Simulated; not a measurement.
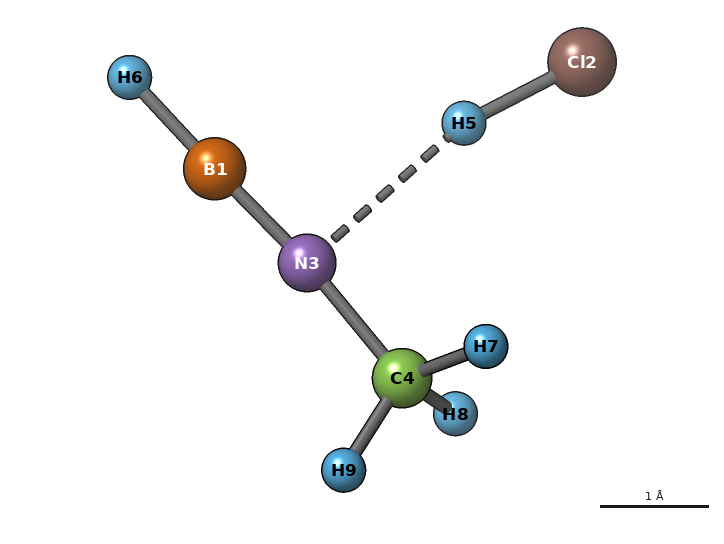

Broken lines mark hydrogen bonds. Computed geometry: PBE0-D4/def2-TZVP optimisation.

Tabulate the hydrogen bonds (donors O, N, F, S, Cl) with their geometry.

```tsv
D–H···A	D–H (Å)	H···A (Å)	angle (°)	kind
Cl2–H5···N3	1.30	2.08	166	intermolecular
```

Run time: the PBE0-D4/def2-TZVP run behind this (9 atoms in its input) took 61 s of wall time on 4 threads of Intel Xeon at 2.5 GHz. The host was shared, and the program was a development build.
